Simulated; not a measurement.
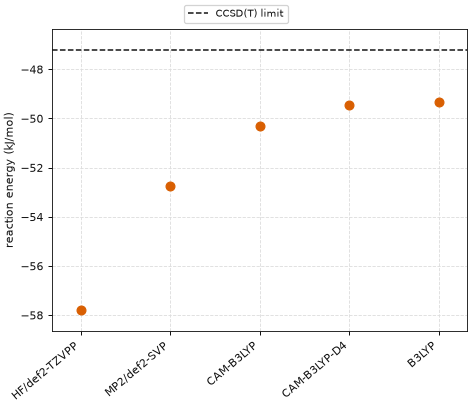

Electronic reaction energy of AlH₂SOF ([OH][Al]([F])[SH]) + HCl (Cl) → AlHOClF ([OH][Al]([F])[Cl]) + H₂S (S) (SMILES in brackets) at several levels (functionals in def2-TZVPP unless a basis is named), isolated molecules at PBE0-D4 triple-zeta geometries, minima by their frequencies, no zero-point or thermal terms. The line is frozen-core CCSD(T) at the basis limit (MP2 extrapolated from triple and quadruple zeta, plus CCSD(T) less MP2 in a smaller set). No dispersion term is added to CAM-B3LYP and B3LYP. The distance of MP2/def2-SVP to the limit includes basis error.

Question: What do zero-point energy and temperature add?

Answer: Zero-point change 1.4 kJ/mol; at 298.15 K and 1 bar the CCSD(T) limit plus thermal terms gives an enthalpy of reaction of −46.6 and a free energy of −48.6 kJ/mol (harmonic PBE0-D4 modes, ideal gas).

Question: Give the values.

Answer:
```tsv
level	kJ/mol	less CCSD(T) limit
HF/def2-TZVPP	−57.8	−10.6
MP2/def2-SVP	−52.7	−5.5
CAM-B3LYP	−50.3	−3.1
CAM-B3LYP-D4	−49.5	−2.2
B3LYP	−49.3	−2.1
CCSD(T) limit	−47.2	0.0
```
